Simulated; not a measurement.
## Single-point calculation, with input and output: Si5C

System: Si5C (P-6m2, 6 atoms in the cell).
Method: DFT, PBE, paw_fr, spin-orbit coupling.

The structure was made by a generator, so it may or may not be a known phase. The run did not end well. Figures and captions count atoms from 1; the log counts them from 0 in places.

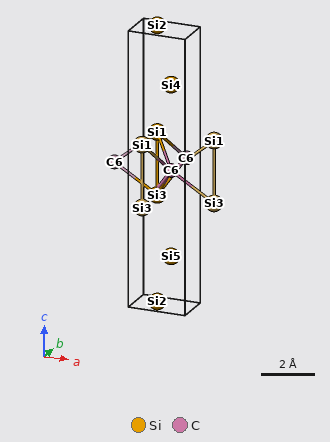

*The structure (ball-and-stick view of the cell of the calculation, seen slightly off an axis; neighbours outside the cell are drawn fainter; atoms are numbered from 1 in the order of the input). An atom can appear more than once, as a periodic image.*

## Input
```yaml
crystal:
  lattice:
    - [2.8894662475, 0.0, 0.0]
    - [-1.4447331237, 2.5023511737, 0.0]
    - [0.0, 0.0, 10.6808614818]
  atoms:
    - { symbol: Si, position: [0.3333333333, 0.6666666667, 0.6138726873] }
    - { symbol: Si, position: [0.3333333333, 0.6666666667, 0.0] }
    - { symbol: Si, position: [0.3333333333, 0.6666666667, 0.3861273127] }
    - { symbol: Si, position: [0.6666666667, 0.3333333333, 0.8109780233] }
    - { symbol: Si, position: [0.6666666667, 0.3333333333, 0.1890219767] }
    - { symbol: C, position: [0.6666666667, 0.3333333333, 0.5] }
basis:
  ecutwfc: 420
kpoints:
  mp_grid: { grid: [18, 18, 4] }
hamiltonian:
  xc: pbe
  pseudopotentials: { kind: paw_fr }
scf:
  occupations: { method: gaussian, width: 0.1 }
output:
  forces: true
  eigenvalues: true
  stress: true
magnetization:
  noncollinear: true
  spin_orbit: true
```

Launched with:
```bash
dft run input.yaml --threads 1 --pin off --max-ram 2560MiB --backend cpu --events-out ev --progress --plain --runs-dir out
```

## Log
```
Engine: dft, x86_64-unknown-linux-gnu
Pseudopotentials: kind: paw_fr
Pseudopotential: Si, paw_fr, valence charge 4, recommended cutoff 420 eV (normal), Si.paw#standard-fr
Pseudopotential: C, paw_fr, valence charge 4, recommended cutoff 420 eV (normal), C.paw#standard-fr
Functional definition: PBE
  parameter kappa = 0.804
  parameter beta = 0.06672455060314922
  exchange = pbe_x(kappa = kappa, mu = beta*pi^2/3)
  correlation = pbe_c(beta = beta)
non-collinear run that drives no moment, with spin-orbit: no starting moment large enough to seed its density (crystal.atoms[].spin), no starting occupations that ask for one, no magnetisation constraint and no magnetic field, so the semilocal B_xc is pinned to zero
Crystal: 6 atoms, lattice volume = 77.228 Å³
Basis set: ecut = 420 eV, 1511 PW (Γ), exchange–correlation on 40×40×144 points (8 copies of the dense FFT grid, shifted against one another)
Bands: 36, of which v1, the nominal top of the filled ones, is band 24 counted from 1 (23 counted from 0)
Symmetry: 12 space group operations + 12 with time reversal
Magnetic group: BNS 187.210 (UNI 1440), of the structure as read, at distance tolerance 4.3e-5 Å
k-points: 111 of 1296 (time reversal used)
Projection manifold: j_resolved (fully-relativistic pseudo-atomic orbitals)
Non-local potential: Si, projectors of the file, l = 0: 2, l = 1: 4, l = 2: 4
Non-local potential: C, projectors of the file, l = 0: 2, l = 1: 4, l = 2: 2
PAW form: soft (Blöchl's): semilocal exchange-correlation on the pseudo side does not see the compensation charge
PAW one-centre angular grid: Si, 110 points (default); XC on 64 Gauss nodes
PAW one-centre angular grid: C, 110 points (default); XC on 64 Gauss nodes
Initial density: superposition of atomic densities (chi_scale 0.1, normalization cell, long waves 34 % of neutral atoms (reshape's long-wave potential 1.34 eV rms, cloud 1.87 Å wide))
Initial wavefunctions: pseudopotential atomic-orbital guess
Functional: x = pbe(κ = 0.804, μ = 0.2195149727645171), c = pbe(β = 0.06672455060314922)
SCF iter   1: F=—  HF=-3427.290042 eV  |F-HF|=—  |Δ(HF+E_count)|=         —  Δρ=5.07e-2  dr2=8.32e0  dr2_m=0.00e0 (ungated)  ethr=3.10e-3  |M|=0.00e0 ∫|m|=0.00e0 μB  |m|>n=0.0e0 m-floor=0.0e0 τ_xc=0.0e0  β_m=0.30  ⟨swp⟩=6.6  Hψ=22658  notcnv=0  defer=10
preconditioner: auto → none  [metal: Δε(μ)=0.013 eV  Ē_g=9.019 eV  σ=0.100 eV  W_gap=0.07  n_scr=6 (ndim 8)  ℏωp=20.7 eV  f_vac=0.000  D(μ)=2.20/eV (n_scr^D=6)  sad-step TF]
SCF iter   2: F=—  HF=-3426.722003 eV  |F-HF|=—  |Δ(HF+E_count)|=   5.68e-1  Δρ=3.34e-2  dr2=4.47e0  dr2_m=0.00e0 (ungated)  ethr=3.10e-3  |M|=0.00e0 ∫|m|=0.00e0 μB  |m|>n=0.0e0 m-floor=0.0e0 τ_xc=0.0e0  β_m=0.58  ⟨swp⟩=2.2  Hψ=7180  notcnv=0  defer=488
SCF iter   3: F=—  HF=-3428.178377 eV  |F-HF|=—  |Δ(HF+E_count)|=    1.46e0  Δρ=4.50e-2  dr2=2.77e1  dr2_m=0.00e0 (ungated)  ethr=3.10e-3  |M|=0.00e0 ∫|m|=0.00e0 μB  |m|>n=0.0e0 m-floor=0.0e0 τ_xc=0.0e0  β_m=0.34  ⟨swp⟩=4.9  Hψ=12821  notcnv=0  defer=638  recentre
SCF iter   4: F=—  HF=-3426.235164 eV  |F-HF|=—  |Δ(HF+E_count)|=    1.94e0  Δρ=1.08e-2  dr2=6.61e-1  dr2_m=0.00e0 (ungated)  ethr=3.10e-3  |M|=0.00e0 ∫|m|=0.00e0 μB  |m|>n=0.0e0 m-floor=0.0e0 τ_xc=0.0e0  β_m=0.29  ⟨swp⟩=4.4  Hψ=7944  notcnv=0  defer=608
SCF iter   5: F=—  HF=-3426.172932 eV  |F-HF|=—  |Δ(HF+E_count)|=   6.22e-2  Δρ=3.12e-3  dr2=6.16e-3  dr2_m=0.00e0 (ungated)  ethr=2.75e-3  |M|=0.00e0 ∫|m|=0.00e0 μB  |m|>n=0.0e0 m-floor=0.0e0 τ_xc=0.0e0  β_m=0.30  ⟨swp⟩=1.6  Hψ=5070  notcnv=0  defer=589
SCF iter   6: F=—  HF=-3426.171901 eV  |F-HF|=—  |Δ(HF+E_count)|=   1.03e-3  Δρ=9.75e-4  dr2=2.17e-3  dr2_m=0.00e0 (ungated)  ethr=2.57e-5  |M|=0.00e0 ∫|m|=0.00e0 μB  |m|>n=0.0e0 m-floor=0.0e0 τ_xc=0.0e0  β_m=0.49  ⟨swp⟩=2.6  Hψ=6112  notcnv=0  defer=620
SCF iter   7: F=—  HF=-3426.171807 eV  |F-HF|=—  |Δ(HF+E_count)|=   9.43e-5  Δρ=3.33e-4  dr2=7.76e-5  dr2_m=0.00e0 (ungated)  ethr=9.05e-6  |M|=0.00e0 ∫|m|=0.00e0 μB  |m|>n=0.0e0 m-floor=0.0e0 τ_xc=0.0e0  β_m=0.56  ⟨swp⟩=1.6  Hψ=3577  notcnv=0  defer=620
SCF iter   8: F=—  HF=-3426.171821 eV  |F-HF|=—  |Δ(HF+E_count)|=   1.41e-5  Δρ=5.03e-5  dr2=3.10e-6  dr2_m=0.00e0 (ungated)  ethr=3.23e-7  |M|=0.00e0 ∫|m|=0.00e0 μB  |m|>n=0.0e0 m-floor=0.0e0 τ_xc=0.0e0  β_m=0.59  ⟨swp⟩=2.1  Hψ=6076  notcnv=0  defer=620
```

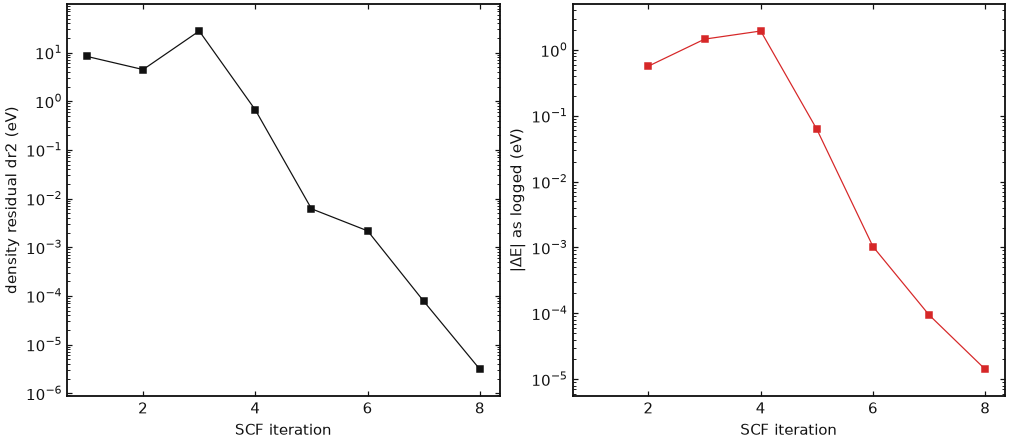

*Convergence of the self-consistent field: density residual dr2 and size of the energy change against the SCF iteration.*

The run ended after 8 iterations.

## What the run reported

```csv
quantity,value
outcome,stopped at the time limit
space group (tolerance 0.01 Å),P-6m2 (187)
hardware,"1 thread of Intel Xeon @ 2.50GHz (Skylake/Cascade Lake), 189 GiB of memory available, shared host"
wall time,2.6 min
peak memory,0.79 GiB
```

## Diagnosis

Settings chosen away from the usual ones: hamiltonian.pseudopotentials set to {"kind": "paw_fr"}; magnetization set to {"noncollinear": true, "spin_orbit": true}. The run was cut off by its time limit, so the output is incomplete.
